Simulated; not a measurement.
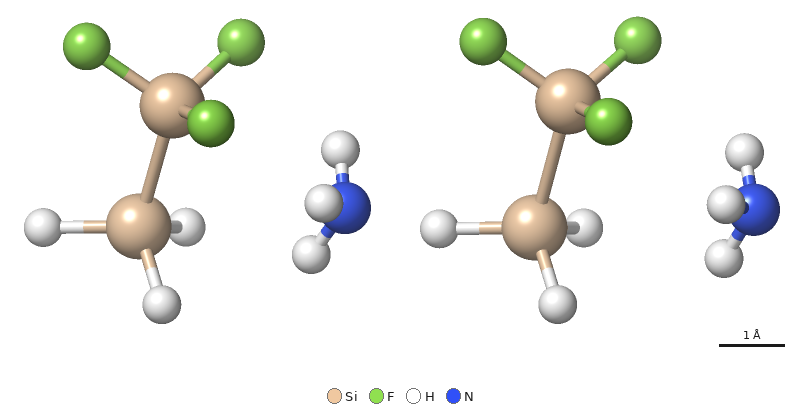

Two geometries of Si2NH6F3, drawn at one scale. One is the start of a relaxation, the other its converged end. Style: ball-and-stick. Shown at a tilt.

All numbers below come from UKS BLYP-D4/def2-SVP. Set-up: collinear spin; force threshold 0.03 eV/Å; at most 50 steps.

Which one is relaxed?

Answer. The right one is the relaxed one. The run was meant to prepare an end point of a later path (reaction) calculation, from a guessed geometry; whether the relaxed structure still is that end point isn't judged here. An H atom moves most after the best rigid fit: 0.21 Å. By element the largest moves are H 0.21 Å, N 0.14 Å, F 0.10 Å, Si 0.10 Å. Some distances before and after: Si–Si 2.256 → 2.345 Å. Bond angles that change, for instance: H–N–H 111.2° → 108.4°. The energy falls by 1.69 kcal/mol in 4 geometry steps. Largest force component: 1 eV/Å at the start, 0.016 eV/Å at the end.

Limits of the set-up: the start holds two separate molecules, 2.3 Å apart at their closest, whose relative position is a soft coordinate.

Timing: the BLYP-D4/def2-SVP relaxation behind this (12 atoms in its input) took 22 s of wall time on 4 threads of Arm Neoverse N1, with a peak memory of 0.2 GiB. The host was shared with other jobs. The program was a development build.
